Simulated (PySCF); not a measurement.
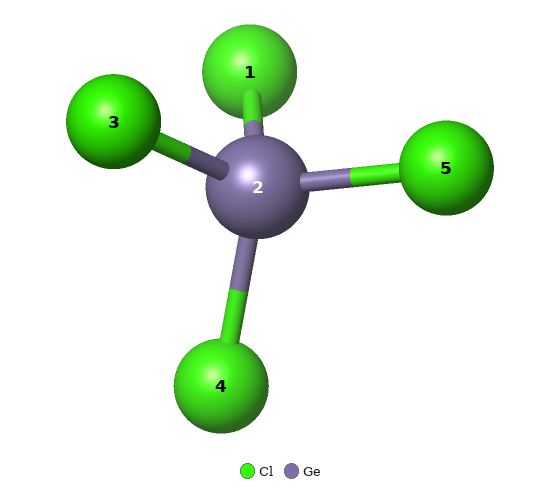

Atoms carry their numbers in the input. The computed structure is the end point of a PBE0-D3(BJ)/def2-SVP optimisation. No frequency run is at hand to confirm it as a minimum.

What are the angles Cl1–Ge2–Cl3?

```json
{"angle": "Cl1–Ge2–Cl3", "degrees": "109.8"}
```

Run time: the PBE0-D3(BJ)/def2-SVP geometry optimisation behind this (5 atoms in its input) took 65 s of wall time on one thread (processor not recorded).
